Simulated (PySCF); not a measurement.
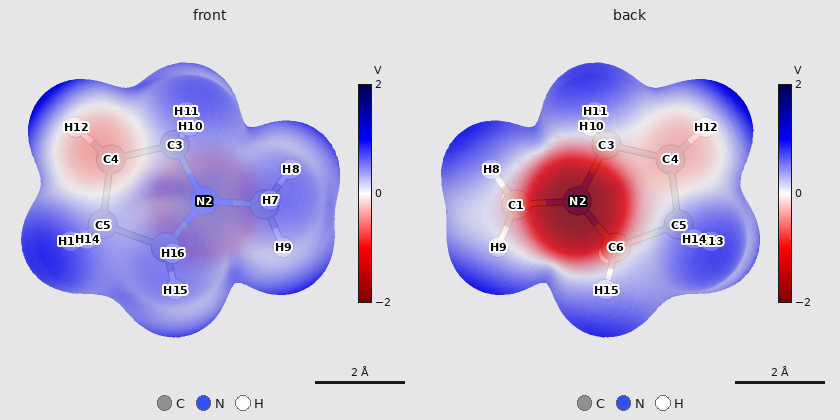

C₅H₁₀N (SMILES CN1C[CH]CC1) (doublet). The molecular electrostatic potential painted on the density surface at 0.004 e/bohr³, seen from the front and from behind; the colour scale runs from red (negative) to blue (positive).

Geometry: GFN2-xTB.

Theory: UKS B3LYP, pcH-1 on C H N, non-relativistic, mean-field spin-orbit, GIAO in PySCF 2.14.0, density-fitted response routines.

```xyz
16

C     1.8928    0.5516   -0.2729
N     0.5035    0.2402   -0.4853
C    -0.4255    1.1399    0.1806
C    -1.6608    0.3457    0.3290
C    -1.4015   -1.0652   -0.0359
C     0.1275   -1.1079   -0.0900
H     2.1909    0.4899    0.7883
H     2.0899    1.5615   -0.6311
H     2.5048   -0.1452   -0.8448
H    -0.0402    1.4704    1.1708
H    -0.5625    2.0494   -0.4200
H    -2.6234    0.7586    0.5521
H    -1.8192   -1.7812    0.6777
H    -1.8286   -1.3067   -1.0196
H     0.5132   -1.8261   -0.8159
H     0.5315   -1.3662    0.9057
```

> Where is the surface potential most negative and most positive?

The most negative region (about −1.9 V) lies over N2, the most positive (about +1.1 V) over H12. N2 is a likely acceptor of a hydrogen bond.

Run time: the PySCF run behind this (16 atoms in its input) needed 42 s of wall time on one thread of Arm Neoverse V2, with a peak memory of 0.94 GiB. The host was shared with other jobs, which can slow a run.
